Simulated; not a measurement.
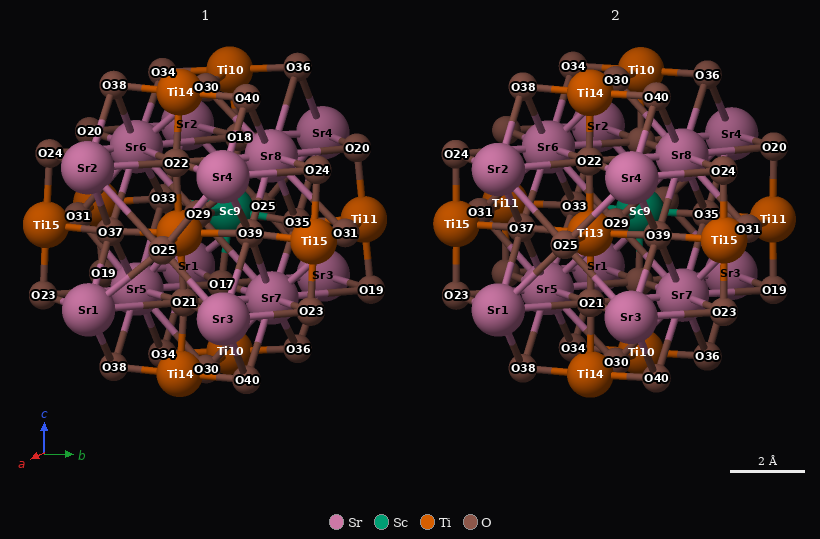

Two geometries of a defect cell of composition Sr8ScTi7O24, drawn at one scale. One is the start of a relaxation, the other its converged end. A ball-and-stick model of the atoms within 5.0 Å of the atom that moves most (axes of the cell of the calculation (origin shifted)), seen slightly off an axis.

The calculation used DFT, PBEsol, PAW, plane waves. (plane-wave cutoff 420 eV; k-point mesh 1 × 1 × 1; mesh shifted by (0.25, 0.25, 0.25); collinear spin; atoms relaxed in a fixed cell; force threshold 0.03 eV/Å; at most 80 steps)

Which one is relaxed?

Structure 1 is the relaxed one. After 12 geometry steps the energy has fallen by 1.075 eV per cell of the calculation. Largest force component: 3.4 eV/Å at the start, 0.026 eV/Å at the end. The atom that moves furthest is O29 (0.32 Å along [1 −2 2]). Largest moves by element: O 0.32 Å, Sr 0.09 Å, Ti 0.07 Å, Sc 0.02 Å. The cell doesn't change. Some distances before and after: Sr7–O29 2.707 → 3.060 Å, Sr4–O35 2.743 → 3.057 Å, Sr2–O25 2.761 → 3.063 Å, Sr3–O17 2.753 → 3.050 Å. Among the angles between lasting bonds that change: Sc9–O25–Ti13 179.0° → 164.2°, Sc9–O35–Ti11 178.6° → 164.6°, Sc9–O17–Ti10 178.1° → 164.6°.

Limits of the set-up: the periodic images lie only 7.8 Å apart, so the values are limited by the cell's size.

The PBEsol relaxation behind this (40 atoms in its input) needed 2.4 min on 7 threads of Arm Neoverse V2. The host was shared, and the program was a development build.
